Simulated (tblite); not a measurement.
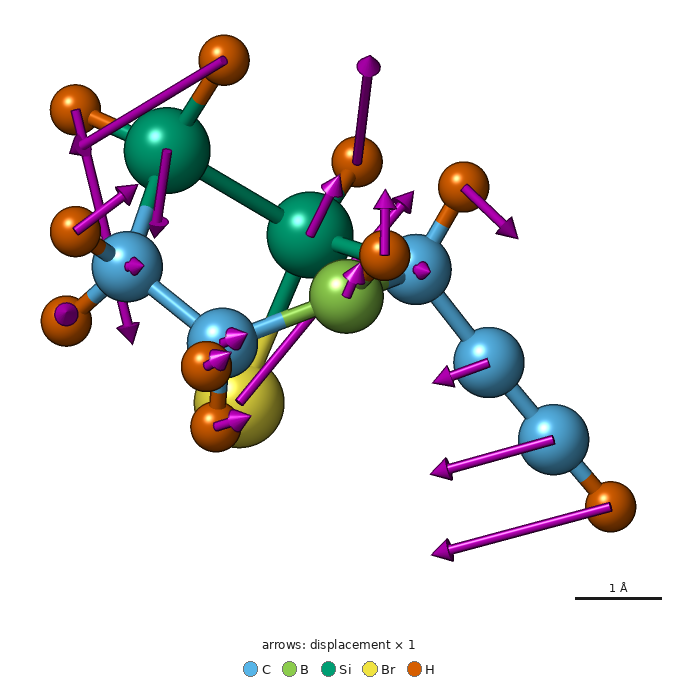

This is a relaxation of C5H10BBrSi2. The starting structure is drawn; purple arrows show the displacements, at their true length. The two geometries are superimposed by the best rigid fit.

The picture is a ball-and-stick view, seen from a free direction.

The calculation used GFN2-xTB geometry optimisation, gas phase (tblite). 

**Describe the change and its energy.**

After 176 geometry steps the energy has fallen by 89.1 kJ/mol. The atom that moves furthest after the best rigid fit is the Br atom (3.33 Å). Largest moves by element: Br 3.33 Å, H 2.87 Å, C 1.54 Å, Si 1.17 Å, B 0.48 Å. Some distances before and after: C–C 1.486 → 1.547 Å, Si–Si 2.259 → 2.318 Å, C–Si 1.894 → 1.946 Å, H–Si 1.430 → 1.468 Å. Among the angles between lasting bonds that change: Br–Si–H 113.4° → 100.9°, Si–Si–Br 106.8° → 115.4°, B–C–Si 108.2° → 99.7°. Among other motions, torsion angles change about Si–Si by about 105°, C–Si by about 90°, C–Si by about 85°. Cost: 3.4 s on 1 thread of Intel(R) Xeon(R) Processor @ 2.70GHz, with other jobs on the host.
